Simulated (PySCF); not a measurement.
# C3H10OSSi: a tour of settings, part 2 of 2

PySCF 2.14.0. Atoms count from 0.

## (6) Spin-spin couplings: B3LYP/aug-cc-pVDZ

Job settings and geometry (Å):

```
{"job": {"kind": "j", "xc": "B3LYP", "basis": "aug-cc-pVDZ"}, "charge": 0, "multiplicity": 1}
C     -2.569522    -0.076002     0.451879
C     -1.429949     0.521544    -0.354632
O     -0.181392     0.336498     0.252353
Si     0.527415    -1.022604     0.758455
S      2.469449    -0.389014     1.366492
C      2.954715     0.656361    -0.045924
H     -3.519693     0.169272    -0.014296
H     -2.556887     0.321097     1.463310
H     -2.464247    -1.156864     0.501042
H     -1.563548     1.603535    -0.456477
H     -1.408676     0.076129    -1.356448
H      0.634249    -1.991097    -0.333467
H     -0.069151    -1.614374     1.944411
H      3.891972     1.131305     0.222332
H      2.188354     1.405023    -0.214830
H      3.089314     0.038135    -0.928128
```

Method: B3LYP/aug-cc-pVDZ indirect spin-spin coupling, non-relativistic, gas phase.

The log of the run:

```text
coarse grid: 13792 points
cycle   1  E = -883.2228542068  dE =  5.400e-01  |g| = 7.384e-01  |ddm| = 1.012e+01
cycle   2  E = -883.0030117363  dE =  2.198e-01  |g| = 1.286e+00  |ddm| = 3.133e+00
cycle   3  E = -883.3304381570  dE = -3.274e-01  |g| = 1.414e-01  |ddm| = 1.932e+00
cycle   4  E = -883.3347188118  dE = -4.281e-03  |g| = 4.715e-02  |ddm| = 3.812e-01
cycle   5  E = -883.3352997053  dE = -5.809e-04  |g| = 8.861e-03  |ddm| = 1.160e-01
cycle   6  E = -883.3353235763  dE = -2.387e-05  |g| = 2.486e-03  |ddm| = 2.183e-02
cycle   7  E = -883.3353254341  dE = -1.858e-06  |g| = 7.231e-04  |ddm| = 5.900e-03
final grid: 122224 points
cycle   8  E = -883.3512089447  dE = -2.742e-05  |g| = 5.434e-03  |ddm| = 1.448e-01
cycle   9  E = -883.3512058475  dE =  3.097e-06  |g| = 6.517e-03  |ddm| = 2.931e-02
cycle  10  E = -883.3512166012  dE = -1.075e-05  |g| = 5.720e-04  |ddm| = 1.345e-02
cycle  11  E = -883.3512166858  dE = -8.459e-08  |g| = 1.944e-04  |ddm| = 1.538e-03
cycle  12  E = -883.3512166935  dE = -7.682e-09  |g| = 5.843e-05  |ddm| = 3.943e-04
cycle  13  E = -883.3512166942  dE = -7.115e-10  |g| = 2.297e-05  |ddm| = 1.456e-04
converged SCF energy = -883.3512166942

Indirect spin-spin couplings (Hz)
  i      j    bonds     total        FC       PSO       DSO        SD
  0 C    1 C    1     89.057    89.354    -0.504     0.208         -
  0 C    2 O    2     -0.601    -0.930     0.339    -0.010         -
  0 C    3 Si   3     -1.980    -2.013     0.030    -0.003     0.006
  0 C    6 H    1    139.045   137.378     0.999     0.667         -
  0 C    7 H    1    144.974   143.356     0.900     0.718         -
  0 C    8 H    1    141.589   139.857     0.985     0.747         -
  0 C    9 H    2     -3.691    -3.554     0.047    -0.185         -
  0 C   10 H    2     -3.058    -2.928     0.034    -0.164         -
  0 C   11 H    4      0.273     0.318     0.043    -0.088         -
  1 C    2 O    1      4.688     5.721    -0.873    -0.160         -
  1 C    3 Si   2      3.096     2.817     0.266     0.043    -0.030
  1 C    4 S    3     -0.071     0.018    -0.068    -0.022         -
  1 C    6 H    2     -0.545    -0.568     0.129    -0.105         -
  1 C    7 H    2     -5.375    -5.316     0.031    -0.090         -
  1 C    8 H    2     -5.128    -5.040    -0.012    -0.075         -
  1 C    9 H    1    149.988   149.012    -0.029     1.004         -
  1 C   10 H    1    146.005   144.954     0.016     1.035         -
  1 C   11 H    3      0.179     0.227     0.029    -0.076         -
  1 C   12 H    3     -0.427    -0.313     0.087    -0.202         -
  2 O    3 Si   1    -15.621   -10.265    -5.483     0.075     0.052
  2 O    5 C    3     -1.790    -1.838     0.078    -0.030         -
  2 O    6 H    3     -5.458    -5.683     0.004     0.221         -
  2 O    7 H    3     -1.222    -1.125    -0.031    -0.066         -
  2 O    8 H    3     -1.074    -0.964    -0.095    -0.015         -
  2 O    9 H    2     -7.516    -6.917    -0.587    -0.012         -
  2 O   10 H    2     -1.579    -1.018    -0.583     0.022         -
  2 O   11 H    2     -5.350    -5.610     0.121     0.140         -
  2 O   12 H    2     -3.257    -3.490     0.057     0.176         -
  2 O   14 H    4     -0.391    -0.233     0.158    -0.316         -
  3 Si   4 S    1     18.530    15.900     3.773    -0.021    -1.122
  3 Si   5 C    2      2.183     1.959     0.177    -0.002     0.049
  3 Si   6 H    4      0.194     0.134    -0.171     0.223     0.008
  3 Si   9 H    3    -11.124   -11.014    -0.371     0.372    -0.112
  3 Si  10 H    3     -0.507    -0.559    -0.007     0.081    -0.023
  3 Si  11 H    1   -193.875  -194.507     1.170    -0.432    -0.107
  3 Si  12 H    1   -194.475  -194.949     1.065    -0.429    -0.162
  3 Si  13 H    3     -8.205    -8.348    -0.129     0.297    -0.025
  3 Si  14 H    3     -2.799    -2.877     0.089    -0.054     0.042
  3 Si  15 H    3     -0.989    -1.150     0.140    -0.037     0.057
  4 S    5 C    1     -9.412   -11.265     1.818     0.035         -
  4 S   11 H    2      1.853     2.193    -0.285    -0.055         -
  4 S   12 H    2      9.439     9.679    -0.205    -0.035         -
  4 S   13 H    2      5.704     5.236     0.506    -0.038         -
  4 S   14 H    2      0.475     0.216     0.292    -0.033         -
  4 S   15 H    2      0.547     0.364     0.224    -0.042         -
  5 C   11 H    3      0.933     0.952     0.014    -0.032         -
  5 C   12 H    3      3.162     3.508     0.092    -0.438         -
  5 C   13 H    1    150.014   148.683     0.615     0.715         -
  5 C   14 H    1    157.753   156.486     0.485     0.783         -
  5 C   15 H    1    155.132   153.769     0.612     0.750         -
  6 H    7 H    2    -12.506   -12.040     2.169    -2.635         -
  6 H    8 H    2    -12.241   -11.820     2.161    -2.582         -
  6 H    9 H    3      2.064     2.026     0.390    -0.351         -
  6 H   10 H    3      1.300     1.294     0.488    -0.482         -
  6 H   11 H    5     -0.169     0.071     0.598    -0.838         -
  6 H   13 H    7     -0.216     0.037     0.532    -0.784         -
  6 H   15 H    7     -0.199     0.001     0.445    -0.645         -
  7 H    8 H    2    -11.230   -10.915     2.048    -2.362         -
  7 H    9 H    3      3.374     3.393     0.462    -0.481         -
  7 H   10 H    3      9.826    10.645     1.976    -2.794         -
  7 H   11 H    5     -0.491     0.015     0.552    -1.057         -
  7 H   12 H    5      0.578     0.080    -0.445     0.942         -
  7 H   13 H    7     -0.255    -0.000     0.413    -0.668         -
  7 H   15 H    7     -0.271     0.002     0.453    -0.726         -
  8 H    9 H    3     10.159    10.983     1.967    -2.790         -
  8 H   10 H    3      4.371     4.264     0.291    -0.184         -
  8 H   11 H    5      0.369     0.142    -0.470     0.697         -
  8 H   12 H    5      1.216     0.518    -0.846     1.543         -
  8 H   13 H    7     -0.331     0.015     0.507    -0.853         -
  8 H   14 H    7     -0.205     0.001     0.381    -0.588         -
  8 H   15 H    7     -0.242    -0.002     0.270    -0.510         -
  9 H   10 H    2     -9.935    -9.529     1.605    -2.011         -
  9 H   11 H    4     -0.525    -0.006     0.976    -1.494         -
  9 H   12 H    4     -0.303     0.238     0.934    -1.475         -
  9 H   13 H    6     -0.168    -0.006     0.417    -0.579         -
  9 H   14 H    6      0.287    -0.001    -0.443     0.731         -
 10 H   11 H    4      0.772     0.352    -0.440     0.860         -
 10 H   12 H    4     -0.377     0.238     0.637    -1.253         -
 10 H   13 H    6     -0.239     0.004     0.535    -0.777         -
 11 H   12 H    2     17.003    18.568     0.323    -1.889         -
 11 H   13 H    4     -0.820    -0.290     0.700    -1.231         -
 11 H   14 H    4     -0.249     0.052     0.196    -0.498         -
 11 H   15 H    4      0.900     0.456    -0.477     0.921         -
 12 H   13 H    4      0.433     1.359     0.696    -1.622         -
 12 H   14 H    4     -1.176    -0.145     0.439    -1.470         -
 12 H   15 H    4     -1.477    -0.373     0.484    -1.589         -
 13 H   14 H    2    -11.185   -10.971     2.240    -2.455         -
 13 H   15 H    2    -11.212   -10.984     2.307    -2.534         -
 14 H   15 H    2     -9.413    -9.241     2.181    -2.353         -
```

Run time: 47 s. Hardware: 1 thread of Arm Neoverse V1, shared host; peak memory 0.96 GiB.

This basis has no tight s functions, so the Fermi-contact terms are rough.

Beyond four bonds or across contacts, the largest of 1 Hz or more: H8–H12 1.2 Hz.

Couplings of 1 Hz or more over one to four bonds, nine at most for each number, with means over like pairs (isotopes 13C, 1H, 17O, 33S, 29Si):

| pair | bonds | J (Hz) | Fermi contact (Hz) | dihedral (°) |
| --- | --- | --- | --- | --- |
| Si3–H11 | 1 | -194.2 | -194.7 | – |
| C5–H13 | 1 | 154.3 | 153.0 | – |
| C1–H9 | 1 | 148.0 | 147.0 | – |
| C0–H6 | 1 | 141.9 | 140.2 | – |
| C0–C1 | 1 | 89.1 | 89.4 | – |
| Si3–S4 | 1 | 18.5 | 15.9 | – |
| O2–Si3 | 1 | -15.6 | -10.3 | – |
| S4–C5 | 1 | -9.4 | -11.3 | – |
| C1–O2 | 1 | 4.7 | 5.7 | – |
| H11–H12 | 2 | 17.0 | 18.6 | – |
| H6–H7 | 2 | -12.0 | -11.6 | – |
| H13–H14 | 2 | -10.6 | -10.4 | – |
| H9–H10 | 2 | -9.9 | -9.5 | – |
| S4–H11 | 2 | 5.6 | 5.9 | – |
| O2–H9 | 2 | -4.5 | -4.0 | – |
| O2–H11 | 2 | -4.3 | -4.6 | – |
| C1–H6 | 2 | -3.7 | -3.6 | – |
| C0–H9 | 2 | -3.4 | -3.2 | – |
| Si3–H9 | 3 | -5.8 | -5.8 | – |
| H6–H9 | 3 | 5.2 | 5.4 | – |
| Si3–H13 | 3 | -4.0 | -4.1 | – |
| O2–H6 | 3 | -2.6 | -2.6 | – |
| C5–H11 | 3 | 2.0 | 2.2 | – |
| C0–Si3 | 3 | -2.0 | -2.0 | 54 |
| O2–C5 | 3 | -1.8 | -1.8 | -47 |

Means hide unlike values in this fixed geometry: S4–H11 from 1.9 to 9.4 Hz; O2–H9 from -7.5 to -1.6 Hz; C1–H6 from -5.4 to -0.5 Hz. They hold only if the pairs exchange fast.

The spin-dipole term was solved for some atoms only; pairs without it lack that part.

The response was solved for the nuclei of C, H, Si alone, so couplings that need other nuclei can be missing.

Quadrupole couplings from the field gradients of the same density:

| atom | isotope | eQq/h (MHz) | η |
| --- | --- | --- | --- |
| S4 | 33S | 31.5 | 0.92 |
| O2 | 17O | -9.190 | 0.42 |

Shifts (LDA/def2-SVP, unscaled) and these couplings together give the proton spectrum at 500 MHz below.

¹H NMR δ 5.94 (s, 2H), 4.19 (q, J = 5.2 Hz, 2H), 1.87 (s, 3H), 1.16 (t, J = 5.2 Hz, 3H). The letters are first-order; like nuclei with unlike couplings give more lines.

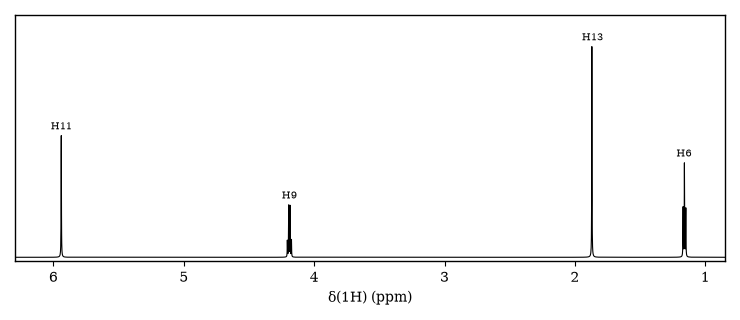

Simulated proton spectrum at 500 MHz, by exact diagonalisation of each spin system; lines 1.2 Hz wide, exchangeable protons uncoupled.

## (7) Run by run: NMR shifts

Shifts (ppm) of some atoms, chosen among heavy atoms and hydrogens apart, means over like atoms, with basis size and wall time:

| run | C1 | C0 | C5 | H11 | H13 | O2 | Si3 | functions | time |
| --- | --- | --- | --- | --- | --- | --- | --- | --- | --- |
| LDA/def2-SVP | 61.0 | 18.4 | 9.7 | 5.94 | 1.87 | 59.8 | -25.6 | 142 | 24 s |
| PBE0/cc-pVDZ | 61.4 | 20.8 | 12.2 | 5.35 | 2.02 | 41.6 | -18.7 | 142 | 16 s |

## (8) Outcome

What follows sums up all 2 parts.

| quantity | value |
| --- | --- |
| ¹³C shifts against TMS (LDA/def2-SVP) | 61.0, 18.4, 9.7 ppm |
| ¹H shifts against TMS (LDA/def2-SVP, means over atoms taken as alike) | 5.94, 4.19, 1.87, 1.16 ppm |
| ¹⁷O shifts against H2O (LDA/def2-SVP) | 59.8 ppm |
| ²⁹Si shifts against TMS (LDA/def2-SVP) | -25.6 ppm |
| shieldings of S (LDA/def2-SVP) | S4 697.1 ppm |
| potential on the surface of density 0.002 e/bohr³, 1st and 99th percentile | -1.12 V and 0.87 V |
| largest coupling of the table (B3LYP/aug-cc-pVDZ) | ¹J(Si,H) Si3–H11, -194.2 Hz (mean over like pairs) |
| range of the shift of O2 | 41.6 to 59.8 ppm |
| property runs in this session | 5, of which 1 failed and 1 gave unsound results |

Single values in the summary come from the first sound run of each kind (LDA/def2-SVP; B3LYP/aug-cc-pVDZ), which need not be the best level. At LDA/def2-SVP: The widest tensor belongs to S4: span 187 ppm, with a paramagnetic part of -358 ppm. At LDA/def2-SVP, counted by nearest atom on the grid, the HOMO lies on S4 79 %, the LUMO on Si3 17 %; H11, H12 about 14 % each. Of the pairs tabulated at B3LYP/aug-cc-pVDZ, Si3–H11 (mean over like pairs) couples most strongly (-194.2 Hz; Fermi contact -194.7 Hz). Couplings across rotatable bonds belong to this one conformer; where others are populated, the observed values are averages. Among the atoms with a shift in every run: In ppm, O2 moves most: its shift spreads over 18.1 ppm, from 41.6 (PBE0/cc-pVDZ) to 59.8 (LDA/def2-SVP). Part of that comes from the computed reference. Couplings from bases without tight functions are rough.
